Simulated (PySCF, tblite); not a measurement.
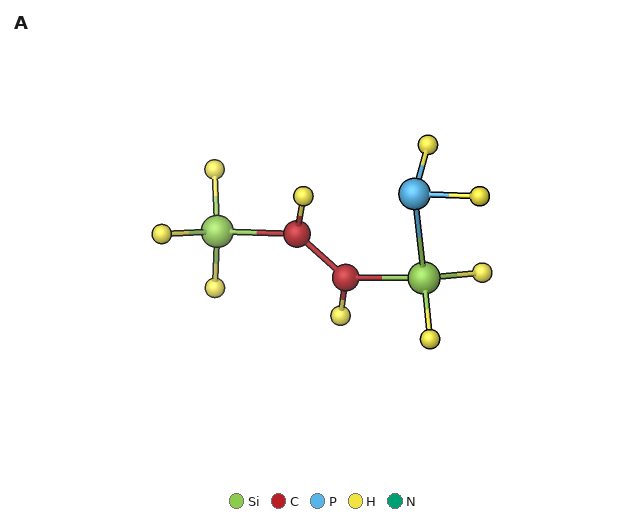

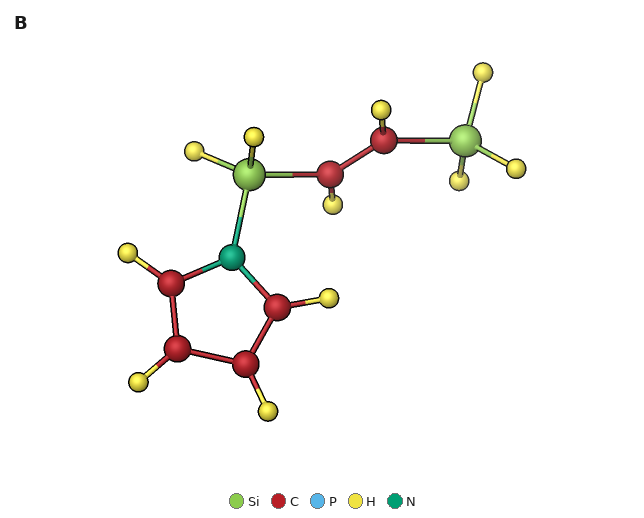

Two related species, optimised with GFN2-xTB; properties computed with PySCF 2.14.0. Both: charge 0, singlet.

Identify both.

Answer. A is C2H9PSi2 ([SiH3]/C=C/[SiH2]P), B is C6H11NSi2 ([SiH3]/C=C/[SiH2]n1cccc1).

Compare them. With PBE0/pcSseg-1: dipole moment (D), HOMO–LUMO gap (eV), HOMO energy (Kohn–Sham orbital) (eV).

| quantity | A | B |
| --- | --- | --- |
| dipole moment (D) | 1.00 | 1.82 |
| HOMO–LUMO gap (eV) | 6.64 | 5.00 |
| HOMO energy (Kohn–Sham orbital) (eV) | −7.49 | −6.16 |

Each is one conformer, and GFN2-xTB frequency runs at these geometries show minima.

The geometry is semi-empirical. Around P, Si such bond lengths and angles can be off by a tenth of an ångström or more and by several degrees, and values that hang on the shape move with them.

Time and hardware: 4 timed runs behind this (inputs of 14 to 20 atoms) needed 0.6 to 79 s of wall time each, on one thread of Intel Xeon at 2.7 GHz. The hosts were shared with other jobs, which can slow a run.
